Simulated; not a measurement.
## CaS (model cell, started as zinc blende): vibrational entropy S against temperature, fitted and tested on a withheld row

System: CaS (model cell, started as zinc blende), 1 Ca and 1 S in the cell, space group F-43m. Cell as run: a = 4.404, b = 4.404, c = 4.404 Å, angles 60.0, 60.0, 60.0°, 2 atoms. From the study “CaS (model cell, started as zinc blende): phonons and vibrational spectra”.

Method: DFT PBEsol, scalar-relativistic, plane waves, PAW; PAW set soft_1. Settings shared by all rows: cutoff 420 eV, 8×8×8 k-mesh, 4×4×4 q-mesh, fixed occupations, PAW set soft 1. The program's warnings: phonon interpolation lacks quadrupole term. Without the field, the optical modes at Γ form one degenerate level at 264 cm⁻¹. With the macroscopic field of the longitudinal modes the top of the zone-centre spectrum lies at 344 cm⁻¹, against 264 cm⁻¹ without it. The starting cell was built on a prototype and not taken from a measurement, so the phase need not exist. These are harmonic frequencies at zero temperature: anharmonic shifts, linewidths and thermal expansion are left out.

Harmonic thermodynamic functions per atom, from the density of states. Interpolated from a 4×4×4 q mesh.

Results; the value marked ? is withheld:

```tsv
temperature (K)	vibrational entropy S (J/mol-atom/K)
0	0.00
50	4.07
100	11.02
200	23.37
300	32.33
400	39.07
500	?
600	48.87
700	52.64
800	55.93
900	58.84
1000	61.44
```

What vibrational entropy S should the row at temperature = 500 K hold? Fit a suitable law to the other rows.

**Law.** At high temperature the harmonic entropy is S = 3R [ln(T/θ₀) + 1] + b/T², with kθ₀ the geometric mean of ħω, so S − 3R ln T is a straight line in 1/T² (3R = 24.943 J/(mol K), T in K). Only rows from 300 K up are used. In symbols, S − 3R ln T = c0 + c1 (10⁴/T²), with vibrational entropy S in J/mol-atom/K.

**Fit.** Least squares on 7 rows: the means are 0.0371096 for 10⁴/T² and -110.612 for S − 3R ln T; the sums about the means are Sxx = 0.00829651 and Sxy = 0.0753799. So c1 = Sxy/Sxx = 9.0857 and c0 = -110.612 − c1 × 0.0371096 = -110.949.

```tsv
temperature (K)	10⁴/T²	S − 3R ln T	computed	fit	computed − fit
300	0.11111	-109.9417	32.33	32.332	-0.002
400	0.0625	-110.3775	39.07	39.066	0.004
600	0.027778	-110.6912	48.87	48.865	0.005
700	0.020408	-110.7662	52.64	52.643	-0.003
800	0.015625	-110.8069	55.93	55.930	0.000
900	0.012346	-110.8349	58.84	58.838	0.002
1000	0.01	-110.8629	61.44	61.445	-0.005
```

The intercept is 3R (1 − ln θ₀), so θ₀ = exp(1 − c0/3R) = 232 K, or 161 cm⁻¹.

**Prediction.** At temperature = 500 K, 10⁴/T² = 0.04, the fit gives S − 3R ln T = -110.5856, so the law predicts 44.428 J/mol-atom/K. The computed value is 44.43 J/mol-atom/K, within one unit of its last digit of the prediction. The row lies between fitted rows, so this is an interpolation.

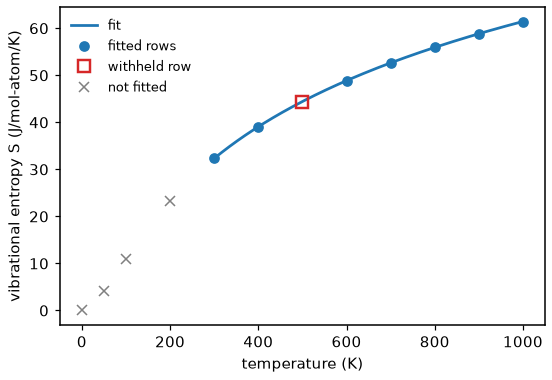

The rows, the fitted law and the withheld row.

The run (DFPT phonons, PBEsol, CaS, 2 atoms, k-mesh 8×8×8, cutoff 420 eV, q-mesh 4×4×4) took 71 s on 4 threads of Arm Neoverse V2, shared host.

[Logs are printed without paths, hosts, clocks, repeated set-up lines and the standing remarks that a program may print on its own settings, such as how far it seeks lower states.]

[Hosts, paths, dates, database ids (printed as entryN), source tags and the programs' standing remarks are cut or masked in the printed files.]
